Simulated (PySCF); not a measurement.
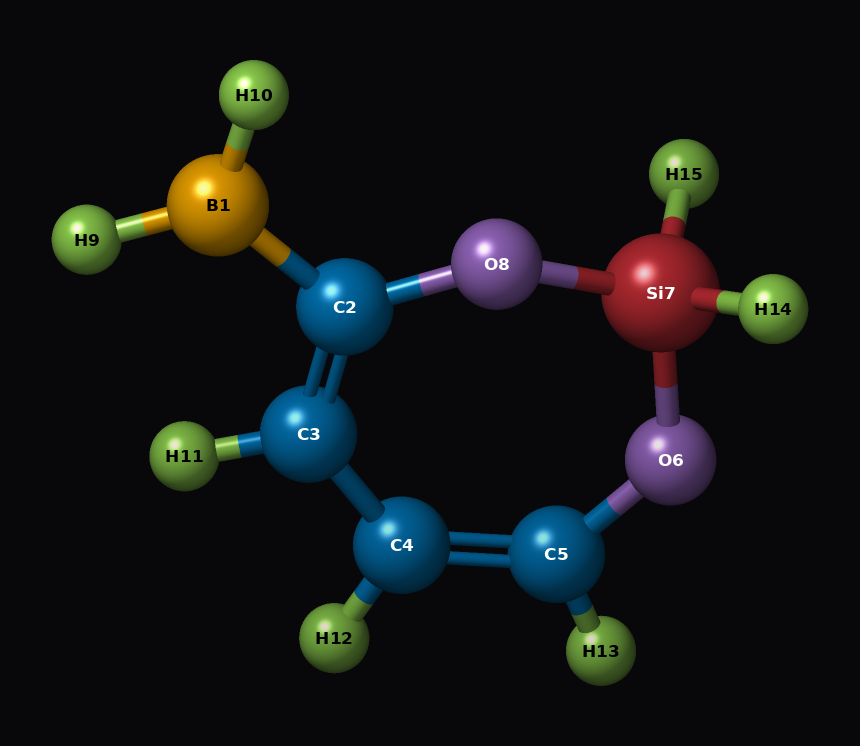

Computed geometry: GFN2-xTB optimisation. No frequency run is at hand to confirm it as a minimum. Electric field gradients from the ground-state density, B3LYP/pcJ-1 (PySCF 2.14.0), non-relativistic apart from any core potentials.

Give the largest field-gradient component, the quadrupole coupling constant and the asymmetry for 11B at B1 (Q = 40.59 mb), 17O at O6 (Q = −25.6 mb), 17O at O8 (Q = −25.6 mb).

```csv
atom,V_zz (a.u.),e²qQ/h (MHz),η
B1,0.549,5.24,0.07
O6,1.507,−9.07,0.05
O8,1.566,−9.42,0.20
```

The geometry is semi-empirical. Around B, Si such bond lengths and angles can be off by a tenth of an ångström or more and by several degrees, and values that hang on the shape move with them.

The B3LYP/pcJ-1 indirect spin-spin coupling run behind this (15 atoms in its input) took 2.9 min (wall time) on one thread of Arm Neoverse N1, with a peak memory of 1.2 GiB. The host was shared, so the time is rough.
